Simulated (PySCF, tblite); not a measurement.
# C₃H₄N₂: protonation, NMR shifts, part 3 of 3

tblite 0.8.0 and PySCF 2.14.0. Atoms count from 0. Earlier steps stand in the parts before.

## Step 21: Single point (C3H5N2+, C1=C[NH2+]C=N1): wB97X-D3(BJ)/def2-TZVP in chloroform

Geometry: PBE0-D3(BJ)/def2-SVP.

The job: settings as JSON, then the geometry in Å.

```
{"job": {"kind": "sp", "xc": "wB97X", "basis": "def2-TZVP", "d3": "d3bj", "grid": 2, "solvent": "chloroform"}, "charge": 1, "multiplicity": 1}
C     -0.812931    -0.957163    -0.074517
C     -0.970632     0.373513    -0.087896
N      0.355947     0.943721     0.145427
C      1.213453    -0.276698     0.279788
N      0.529625    -1.324688     0.151580
H     -1.579079    -1.720452    -0.213257
H     -1.831302     1.025183    -0.228894
H      0.675475     1.545641    -0.634055
H      2.284945    -0.159665     0.464378
H      0.395587     1.528575     0.998896
```

Standard output:

```text
final grid: 82472 points
cycle   1  E = -226.7718243808  dE = -1.777e-03  |g| = 4.455e-02  |ddm| = 2.141e-01
cycle   2  E = -226.7718121828  dE =  1.220e-05  |g| = 4.898e-02  |ddm| = 8.777e-02
cycle   3  E = -226.7723108220  dE = -4.986e-04  |g| = 3.719e-03  |ddm| = 2.543e-02
cycle   4  E = -226.7723178097  dE = -6.988e-06  |g| = 1.622e-03  |ddm| = 1.916e-02
cycle   5  E = -226.7723185658  dE = -7.560e-07  |g| = 5.265e-04  |ddm| = 4.211e-03
cycle   6  E = -226.7723186475  dE = -8.166e-08  |g| = 1.085e-04  |ddm| = 1.456e-03
cycle   7  E = -226.7723186524  dE = -4.940e-09  |g| = 3.867e-05  |ddm| = 3.503e-04
converged SCF energy = -226.7723186524
```

It took 8.3 s on 1 thread of AMD EPYC 7R43, shared host; peak memory 0.7 GiB.

## Step 22: Single point (C3H5N2+, C1=C[NH2+]C=N1): wB97X-D3(BJ)/def2-TZVP in acetonitrile

Geometry: PBE0-D3(BJ)/def2-SVP.

Settings changed since step 21:

```diff
@@ -1,2 +1,2 @@
-{"job": {"kind": "sp", "xc": "wB97X", "basis": "def2-TZVP", "d3": "d3bj", "grid": 2, "solvent": "chloroform"}, "charge": 1, "multiplicity": 1}
+{"job": {"kind": "sp", "xc": "wB97X", "basis": "def2-TZVP", "d3": "d3bj", "grid": 2, "solvent": "acetonitrile"}, "charge": 1, "multiplicity": 1}
 C     -0.812931    -0.957163    -0.074517
```

Standard output:

```text
final grid: 82472 points
cycle   1  E = -226.7946055356  dE = -3.368e-03  |g| = 5.746e-02  |ddm| = 2.789e-01
cycle   2  E = -226.7947250944  dE = -1.196e-04  |g| = 5.981e-02  |ddm| = 1.264e-01
cycle   3  E = -226.7954732670  dE = -7.482e-04  |g| = 6.173e-03  |ddm| = 3.213e-02
cycle   4  E = -226.7954944322  dE = -2.117e-05  |g| = 2.317e-03  |ddm| = 3.362e-02
cycle   5  E = -226.7954960064  dE = -1.574e-06  |g| = 7.121e-04  |ddm| = 6.103e-03
cycle   6  E = -226.7954961700  dE = -1.636e-07  |g| = 1.592e-04  |ddm| = 2.104e-03
cycle   7  E = -226.7954961818  dE = -1.182e-08  |g| = 5.552e-05  |ddm| = 5.605e-04
cycle   8  E = -226.7954961830  dE = -1.183e-09  |g| = 1.073e-05  |ddm| = 1.343e-04
converged SCF energy = -226.7954961830
```

It took 9.4 s on 1 thread of AMD EPYC 7R43, shared host; peak memory 0.7 GiB.

## Step 23: Protonation: wB97X-D3(BJ)/def2-TZVP

This step combines the energies above: geometries from PBE0-D3(BJ)/def2-SVP, zero-point and thermal terms from PBE0-D3(BJ)/def2-SVP.

The job: settings as JSON, then the geometry in Å.

```
{"job": {"kind": "pa", "geom": {"xc": "PBE0", "basis": "def2-SVP", "d3": "d3bj", "grid": 1}, "hess": 1, "level": {"xc": "wB97X", "basis": "def2-TZVP", "d3": "d3bj", "solvents": ["chloroform", "acetonitrile"]}}, "charge": 0, "multiplicity": 1}
C     -0.802850    -0.931286     0.076811
C     -0.888640     0.411019    -0.207842
N      0.400135     0.872264    -0.129942
C      1.190921    -0.186704     0.191340
N      0.493747    -1.286864     0.322827
H     -1.614645    -1.656766     0.115567
H     -1.726997     1.058627    -0.451397
H      0.703778     1.824393    -0.283257
H      2.270007    -0.092166     0.315966
```

Output (the driver's rows laid out field by field):

```text
protonation site by site, wB97X-D3(BJ)/def2-TZVP // PBE0-D3(BJ)/def2-SVP

row 1
  formula                 C3H5N2
  charge                  1
  multiplicity            1
  smiles                  c1c[nH+]c[nH]1
  kept                    yes
  pieces                  1
  point_group             C2v
  atom                    4
  element                 N
  electronic              989.25
  enthalpy                958.8
  free_energy             924.91
  solution                chloroform 1105.42, acetonitrile 1143.83
  share_gas               1.0
  share_solution          chloroform 1.0, acetonitrile 1.0

row 2
  formula                 C3H5N2
  charge                  1
  multiplicity            1
  smiles                  C1=C[NH2+]C=N1
  kept                    yes
  pieces                  1
  point_group             Cs
  atom                    2
  element                 N
  electronic              770.79
  enthalpy                746.04
  free_energy             715.04
  solution                chloroform 922.4, acetonitrile 971.82
  share_gas               1.708e-37
  share_solution          chloroform 8.635e-33, acetonitrile 7.331e-31
```

Wall time 7.2 min (1 thread of AMD EPYC 7R43, shared host); peak memory 0.7 GiB.

Energy given off on adding a proton (kJ/mol, gas phase, 298 K for the thermal columns):

```tsv
site	product	electronic	enthalpy	free energy
N4	c1c[nH+]c[nH]1	989.2	958.8	924.9
N2	C1=C[NH2+]C=N1	770.8	746.0	715.0
```

Free energies in a continuum (kJ/mol, same sign; the bare proton is left unsolvated, so these are no solution acidities or basicities): acetonitrile: N4 1143.8, N2 971.8; chloroform: N4 1105.4, N2 922.4.

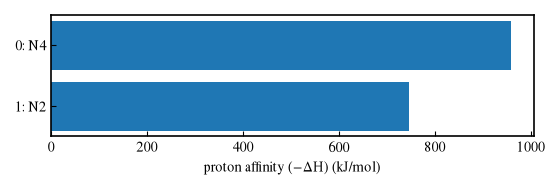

Energy given off on adding a proton, as enthalpies.

## Step 24: NMR shifts: GIAO PBE0/pcSseg-1

The job: settings as JSON, then the geometry in Å.

```
{"job": {"kind": "nmr", "xc": "PBE0", "basis": "pcSseg-1", "pop": false}, "charge": 0, "multiplicity": 1}
C     -0.802850    -0.931286     0.076811
C     -0.888640     0.411019    -0.207842
N      0.400135     0.872264    -0.129942
C      1.190921    -0.186704     0.191340
N      0.493747    -1.286864     0.322827
H     -1.614645    -1.656766     0.115567
H     -1.726997     1.058627    -0.451397
H      0.703778     1.824393    -0.283257
H      2.270007    -0.092166     0.315966
```

With the program's defaults for keys left out, this is: GIAO PBE0/pcSseg-1 NMR shielding, non-relativistic, gas phase.

Standard output:

```text
coarse grid: 7864 points
cycle   1  E = -225.8660486718  dE =  9.796e-01  |g| = 3.814e-01  |ddm| = 2.751e+00
cycle   2  E = -225.8021596371  dE =  6.389e-02  |g| = 6.596e-01  |ddm| = 1.039e+00
cycle   3  E = -225.9058468444  dE = -1.037e-01  |g| = 8.226e-02  |ddm| = 6.307e-01
cycle   4  E = -225.9070741066  dE = -1.227e-03  |g| = 3.395e-02  |ddm| = 7.315e-02
cycle   5  E = -225.9073127572  dE = -2.387e-04  |g| = 9.754e-03  |ddm| = 3.263e-02
cycle   6  E = -225.9073322187  dE = -1.946e-05  |g| = 3.745e-03  |ddm| = 9.861e-03
cycle   7  E = -225.9073354831  dE = -3.264e-06  |g| = 4.233e-04  |ddm| = 2.904e-03
final grid: 77096 points
cycle   8  E = -225.9331012229  dE = -2.092e-05  |g| = 6.399e-03  |ddm| = 2.094e-02
cycle   9  E = -225.9330982303  dE =  2.993e-06  |g| = 7.633e-03  |ddm| = 1.117e-02
cycle  10  E = -225.9331108202  dE = -1.259e-05  |g| = 8.708e-04  |ddm| = 5.757e-03
cycle  11  E = -225.9331109778  dE = -1.576e-07  |g| = 2.673e-04  |ddm| = 7.496e-04
cycle  12  E = -225.9331109901  dE = -1.232e-08  |g| = 1.156e-04  |ddm| = 2.510e-04
cycle  13  E = -225.9331109929  dE = -2.770e-09  |g| = 2.343e-05  |ddm| = 9.241e-05
cycle  14  E = -225.9331109930  dE = -1.231e-10  |g| = 5.502e-06  |ddm| = 2.079e-05
converged SCF energy = -225.9331109930

GIAO shielding tensors (ppm)
atom      isotropic    diamagn.    paramagn.     s11        s22        s33       span
  0 C       49.679     253.546    -203.867    -30.831     49.435    130.433    161.264
  1 C       66.561     253.800    -187.238    -16.802     69.105    147.382    164.184
  2 N       86.344     326.378    -240.034    -21.000    103.875    176.158    197.157
  3 C       48.654     251.850    -203.196    -24.512     55.361    115.115    139.627
  4 N      -38.016     327.759    -365.775   -261.711   -109.336    257.000    518.711
  5 H       24.011      30.055      -6.044     21.310     24.451     26.273      4.963
  6 H       24.335      30.449      -6.114     22.049     25.172     25.783      3.735
  7 H       23.214      31.747      -8.533     18.355     23.145     28.140      9.786
  8 H       23.894      29.037      -5.143     20.160     24.538     26.984      6.824
```

It took 6.4 s on 1 thread of AMD EPYC 7R43, shared host; peak memory 0.51 GiB.

The references, computed at this level on geometries of the same kind, shield at (ppm): 1H TMS 31.27, 13C TMS 184.4, 15N NH3 265.7. Their shielding less the atom's gives the shift. The references are single molecules in the gas phase, so shifts against H2O, NH3, PH3, H3PO4 or CFCl3 are not on the usual liquid scales and can be off by tens of ppm.

```tsv
atoms	environment	σ (ppm)	δ (ppm)	δ scaled to CDCl3
C3	aromatic CH between two ring heteroatoms	48.7	135.8	131.3
C0	aromatic CH next to a ring nitrogen	49.7	134.7	130.3
C1	aromatic CH next to a ring nitrogen	66.6	117.8	113.9
H7	hydrogen on a pyrrole-type ring nitrogen	23.21	8.05	–
H8	hydrogen on an aromatic CH between two ring heteroatoms	23.89	7.37	7.20
H5	hydrogen on an aromatic CH next to a ring nitrogen	24.01	7.26	7.09
H6	hydrogen on an aromatic CH next to a ring nitrogen	24.33	6.93	6.79
N4	pyridine-type nitrogen of an azole	-38.0	303.7	–
N2	pyrrole-type ring nitrogen	86.3	179.3	–
```

The scaled column applies a straight-line fit of computed shieldings to shifts measured in CDCl3 (root-mean-square error 0.21 ppm for H, 2.0 ppm for C).

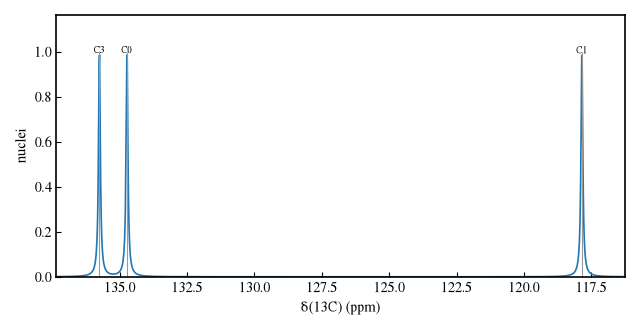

13C lines at the computed shifts, without couplings. Lines are broadened to a width of 0.08 ppm (Lorentzian).

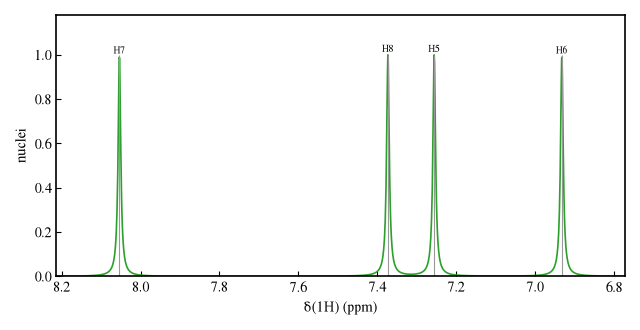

1H lines at the computed shifts, without couplings. Lines are broadened to a width of 0.01 ppm (Lorentzian).

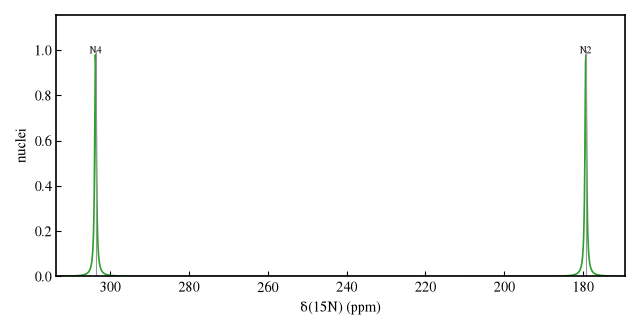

15N lines at the computed shifts, without couplings. Lines are broadened to a width of 0.50 ppm (Lorentzian).

Ring of atoms C0, C1, N2, C3, N4: NICS(0) -14.2, NICS(1) -11.7, NICS(1)zz -32.6 ppm (means of both faces).

## Step 25: NMR shifts (C3H5N2+, c1c[nH+]c[nH]1): GIAO PBE0/pcSseg-1

The job: settings as JSON, then the geometry in Å.

```
{"job": {"kind": "nmr", "xc": "PBE0", "basis": "pcSseg-1", "pop": false}, "charge": 1, "multiplicity": 1}
C     -0.855649    -0.905349    -0.086870
C     -0.907289     0.455019    -0.174979
N      0.391669     0.897765    -0.104395
C      1.219442    -0.135504     0.022314
N      0.472650    -1.236036     0.034028
H     -1.647781    -1.650098    -0.101292
H     -1.753303     1.129886    -0.280534
H      0.686591     1.870994    -0.141733
H      2.304466    -0.089150     0.101932
H      0.840376    -2.180955     0.120318
```

Level: GIAO PBE0/pcSseg-1 NMR shielding, non-relativistic, gas phase.

Standard output:

```text
coarse grid: 8488 points
cycle   1  E = -226.2642844057  dE =  1.300e+00  |g| = 2.316e-01  |ddm| = 2.809e+00
cycle   2  E = -226.2560833309  dE =  8.201e-03  |g| = 3.105e-01  |ddm| = 5.217e-01
cycle   3  E = -226.2809295417  dE = -2.485e-02  |g| = 4.260e-02  |ddm| = 2.765e-01
cycle   4  E = -226.2813057624  dE = -3.762e-04  |g| = 1.769e-02  |ddm| = 3.843e-02
cycle   5  E = -226.2813643604  dE = -5.860e-05  |g| = 5.070e-03  |ddm| = 1.189e-02
cycle   6  E = -226.2813694244  dE = -5.064e-06  |g| = 4.178e-04  |ddm| = 3.254e-03
final grid: 82472 points
cycle   7  E = -226.3053696458  dE = -2.432e-05  |g| = 6.541e-03  |ddm| = 2.111e-02
cycle   8  E = -226.3053675605  dE =  2.085e-06  |g| = 7.557e-03  |ddm| = 9.176e-03
cycle   9  E = -226.3053795309  dE = -1.197e-05  |g| = 8.313e-04  |ddm| = 4.572e-03
cycle  10  E = -226.3053796762  dE = -1.453e-07  |g| = 2.357e-04  |ddm| = 6.134e-04
cycle  11  E = -226.3053796864  dE = -1.027e-08  |g| = 5.839e-05  |ddm| = 1.481e-04
cycle  12  E = -226.3053796869  dE = -4.904e-10  |g| = 3.719e-05  |ddm| = 6.446e-05
cycle  13  E = -226.3053796872  dE = -3.222e-10  |g| = 4.981e-06  |ddm| = 2.637e-05
converged SCF energy = -226.3053796872

GIAO shielding tensors (ppm)
atom      isotropic    diamagn.    paramagn.     s11        s22        s33       span
  0 C       56.650     252.821    -196.170    -23.805     49.102    144.653    168.458
  1 C       56.656     252.249    -195.593    -23.801     49.111    144.657    168.458
  2 N       70.098     326.842    -256.744    -41.371     62.234    189.431    230.802
  3 C       48.625     250.943    -202.318     -4.773     16.089    134.560    139.333
  4 N       70.094     327.537    -257.442    -41.374     62.233    189.424    230.799
  5 H       23.378      27.863      -4.485     19.914     24.305     25.914      6.000
  6 H       23.378      27.973      -4.596     19.914     24.305     25.914      6.000
  7 H       21.612      29.165      -7.554     16.043     21.751     27.042     10.999
  8 H       22.927      26.882      -3.955     18.843     23.687     26.252      7.409
  9 H       21.611      28.541      -6.930     16.043     21.751     27.041     10.999
```

Run time: 7.6 s. Hardware: 1 thread of AMD EPYC 7R43, shared host; peak memory 0.53 GiB.

Shifts follow as δ = σ(reference) − σ, with reference shieldings (ppm) from runs at the same level and on the same kind of geometry: 1H TMS 31.27, 13C TMS 184.4, 15N NH3 265.7. The references are single molecules in the gas phase, so shifts against H2O, NH3, PH3, H3PO4 or CFCl3 are not on the usual liquid scales and can be off by tens of ppm. Atoms listed in one row are averaged.

```tsv
atoms	environment	σ (ppm)	δ (ppm)
C3	aromatic CH between two ring heteroatoms	48.6	135.8
C0, C1	aromatic CH next to a ring nitrogen	56.7	127.8
H7, H9	hydrogen on a nitrogen of a delocalised unit	21.61	9.66
H8	hydrogen on an aromatic CH between two ring heteroatoms	22.93	8.34
H5, H6	hydrogen on an aromatic CH next to a ring nitrogen	23.38	7.89
N2, N4	nitrogen of a delocalised unit	70.1	195.6
```

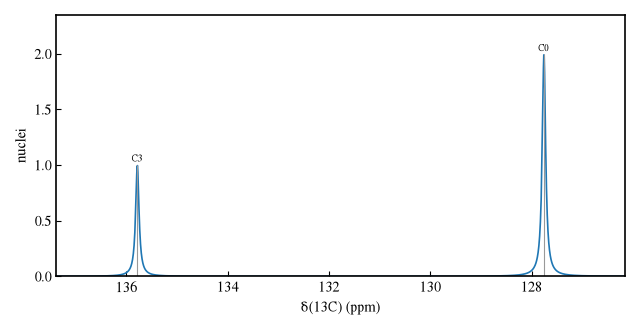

13C lines at the computed shifts, without couplings. Lines are broadened to a width of 0.08 ppm (Lorentzian).

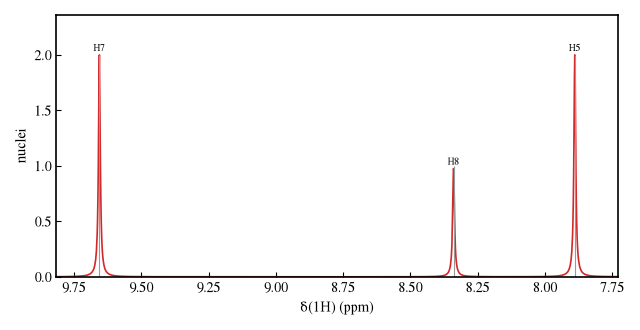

1H lines at the computed shifts, without couplings. Lines are broadened to a width of 0.01 ppm (Lorentzian).

Ring of atoms C0, C1, N2, C3, N4: NICS(0) -14.9, NICS(1) -10.9, NICS(1)zz -30.5 ppm (means of both faces).

## Step 26: NMR shifts (C₃H₅N₂+, C1=C[NH2+]C=N1): GIAO PBE0/pcSseg-1

The job: settings as JSON, then the geometry in Å.

```
{"job": {"kind": "nmr", "xc": "PBE0", "basis": "pcSseg-1", "pop": false}, "charge": 1, "multiplicity": 1}
C     -0.812931    -0.957163    -0.074517
C     -0.970632     0.373513    -0.087896
N      0.355947     0.943721     0.145427
C      1.213453    -0.276698     0.279788
N      0.529625    -1.324688     0.151580
H     -1.579079    -1.720452    -0.213257
H     -1.831302     1.025183    -0.228894
H      0.675475     1.545641    -0.634055
H      2.284945    -0.159665     0.464378
H      0.395587     1.528575     0.998896
```

Method: GIAO PBE0/pcSseg-1 NMR shielding, non-relativistic, gas phase.

Standard output:

```text
coarse grid: 8488 points
cycle   1  E = -226.1273687721  dE =  1.198e+00  |g| = 4.694e-01  |ddm| = 2.787e+00
cycle   2  E = -225.9998324454  dE =  1.275e-01  |g| = 9.140e-01  |ddm| = 1.203e+00
cycle   3  E = -226.1886519605  dE = -1.888e-01  |g| = 7.721e-02  |ddm| = 7.169e-01
cycle   4  E = -226.1894109865  dE = -7.590e-04  |g| = 5.021e-02  |ddm| = 7.859e-02
cycle   5  E = -226.1899253098  dE = -5.143e-04  |g| = 8.532e-03  |ddm| = 3.648e-02
cycle   6  E = -226.1899391640  dE = -1.385e-05  |g| = 3.403e-03  |ddm| = 8.514e-03
cycle   7  E = -226.1899418994  dE = -2.735e-06  |g| = 8.865e-04  |ddm| = 2.891e-03
final grid: 82472 points
cycle   8  E = -226.2148720288  dE = -2.627e-05  |g| = 5.365e-03  |ddm| = 2.141e-02
cycle   9  E = -226.2148710165  dE =  1.012e-06  |g| = 5.880e-03  |ddm| = 9.423e-03
cycle  10  E = -226.2148790681  dE = -8.052e-06  |g| = 1.403e-03  |ddm| = 5.150e-03
cycle  11  E = -226.2148795167  dE = -4.486e-07  |g| = 3.416e-04  |ddm| = 1.176e-03
cycle  12  E = -226.2148795403  dE = -2.364e-08  |g| = 9.805e-05  |ddm| = 2.592e-04
cycle  13  E = -226.2148795422  dE = -1.882e-09  |g| = 2.914e-05  |ddm| = 7.164e-05
cycle  14  E = -226.2148795424  dE = -1.537e-10  |g| = 1.196e-05  |ddm| = 2.420e-05
converged SCF energy = -226.2148795424

GIAO shielding tensors (ppm)
atom      isotropic    diamagn.    paramagn.     s11        s22        s33       span
  0 C       26.603     251.336    -224.733    -78.350     47.883    110.276    188.626
  1 C       57.377     254.744    -197.367    -37.351     80.157    129.324    166.674
  2 N      145.406     327.410    -182.004    128.445    130.787    176.987     48.542
  3 C       33.731     252.312    -218.581    -64.139     78.470     86.863    151.002
  4 N     -108.819     323.781    -432.599   -423.147   -133.758    230.449    653.596
  5 H       22.690      27.676      -4.987     20.548     21.379     26.141      5.593
  6 H       23.801      28.692      -4.891     21.375     24.539     25.490      4.115
  7 H       24.698      29.041      -4.343     18.035     21.511     34.548     16.513
  8 H       23.019      26.815      -3.796     19.782     23.206     26.068      6.286
  9 H       24.698      28.689      -3.990     18.035     21.511     34.549     16.514
```

Run time: 7.9 s. Hardware: 1 thread of AMD EPYC 7R43, shared host; peak memory 0.53 GiB.

The references, computed at this level on geometries of the same kind, shield at (ppm): 1H TMS 31.27, 13C TMS 184.4, 15N NH3 265.7. Their shielding less the atom's gives the shift. The references are single molecules in the gas phase, so shifts against H2O, NH3, PH3, H3PO4 or CFCl3 are not on the usual liquid scales and can be off by tens of ppm. Atoms listed in one row are averaged.

```tsv
atoms	environment	σ (ppm)	δ (ppm)
C0	carbon bonded to C, N, H	26.6	157.8
C3	carbon bonded to 2 N, H	33.7	150.7
C1	carbon bonded to C, N, H	57.4	127.0
H5	hydrogen on a carbon bonded to C, N	22.69	8.58
H8	hydrogen on a carbon bonded to 2 N	23.02	8.25
H6	hydrogen on a carbon bonded to C, N	23.80	7.47
H7, H9	hydrogen on a nitrogen bonded to 2 C	24.70	6.57
N4	nitrogen bonded to 2 C	-108.8	374.5
N2	nitrogen bonded to 2 C, 2 H	145.4	120.3
```

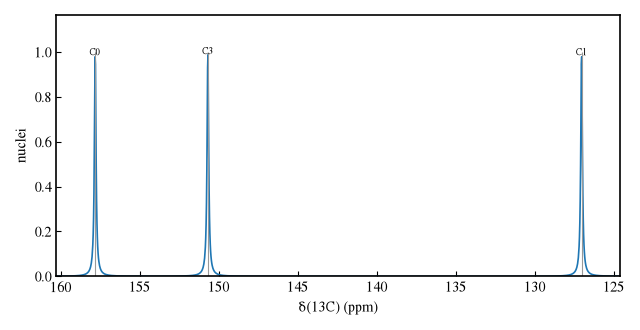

13C lines at the computed shifts, without couplings. Lines are broadened to a width of 0.12 ppm (Lorentzian).

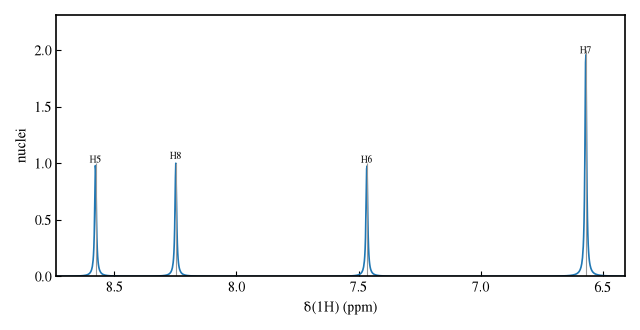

1H lines at the computed shifts, without couplings. Lines are broadened to a width of 0.01 ppm (Lorentzian).

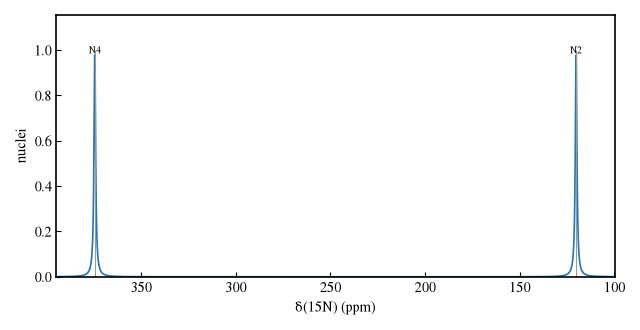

15N lines at the computed shifts, without couplings. Lines are broadened to a width of 1 ppm (Lorentzian).

Ring of atoms C0, C1, N2, C3, N4: NICS(0) -3.9, NICS(1) -6.4, NICS(1)zz -13.7 ppm (means of both faces).

## Step 27: Spectra of the species

The job: settings as JSON, then the geometry in Å.

```
{"job": {"kind": "pa", "geom": {"xc": "PBE0", "basis": "def2-SVP", "d3": "d3bj", "grid": 1}, "hess": 1, "level": {"xc": "wB97X", "basis": "def2-TZVP", "d3": "d3bj", "solvents": ["chloroform", "acetonitrile"]}, "spectra": true}, "charge": 0, "multiplicity": 1}
C     -0.802850    -0.931286     0.076811
C     -0.888640     0.411019    -0.207842
N      0.400135     0.872264    -0.129942
C      1.190921    -0.186704     0.191340
N      0.493747    -1.286864     0.322827
H     -1.614645    -1.656766     0.115567
H     -1.726997     1.058627    -0.451397
H      0.703778     1.824393    -0.283257
H      2.270007    -0.092166     0.315966
```

Standard output:

```text
nmr c1c[nH]cn1 +0: GIAO PBE0/pcSseg-1 NMR shielding, non-relativistic, gas phase
nmr c1c[nH+]c[nH]1 +1: GIAO PBE0/pcSseg-1 NMR shielding, non-relativistic, gas phase
nmr C1=C[NH2+]C=N1 +1: GIAO PBE0/pcSseg-1 NMR shielding, non-relativistic, gas phase
```

Wall time 22 s (1 thread of AMD EPYC 7R43, shared host); peak memory 0.53 GiB.

This step only lists the spectra that were run on the species above.

## Step 28: What came out

What follows sums up all 3 parts.

| quantity | value |
| --- | --- |
| strongest single infrared mode (GFN2-xTB) | 1450 cm⁻¹, 68 km/mol |
| zero-point energy (GFN2-xTB) | 43.4 kcal/mol |
| point group | Cs |
| rotational constants (main isotopes) | 9.82, 9.43, 4.81 GHz |
| surface potential, least and greatest | -2.09 V and 2.69 V |
| proton affinity (−ΔH), N4 (wB97X-D3(BJ)/def2-TZVP) | 958.8 kJ/mol |
| proton affinity (−ΔH), N2 (wB97X-D3(BJ)/def2-TZVP) | 746.0 kJ/mol |
| 13C shifts against TMS (PBE0/pcSseg-1) | 135.8, 134.7, 117.8 ppm |
| 1H shifts against TMS (PBE0/pcSseg-1) | 8.05, 7.37, 7.26, 6.93 ppm |
| 15N shifts against NH3 (PBE0/pcSseg-1) | 303.7, 179.3 ppm |

In words: All 21 modes are real, so the xTB geometry is a minimum. The strongest single mode, at 1450 cm⁻¹, is carried by C3, C1, C0, N4. Unscaled tight-binding wavenumbers are off by several per cent, some by more. Its intensities can rank the bands wrongly. Over 2 steps the energy fell by 0.031 eV; of the close pairs, C3–H8 changed most, 1.071 to 1.090 Å (PBE0/def2-SVP). At wB97X-D3(BJ)/def2-TZVP the proton affinity (−ΔH) runs from 746.0 kJ/mol (N2) to 958.8 kJ/mol (N4). At PBE0/pcSseg-1: The largest span, 519 ppm, is at N4, where the paramagnetic term is -366 ppm. NICS(1)zz of -33 ppm above the planar ring from C0 marks a diatropic (aromatic) ring current.
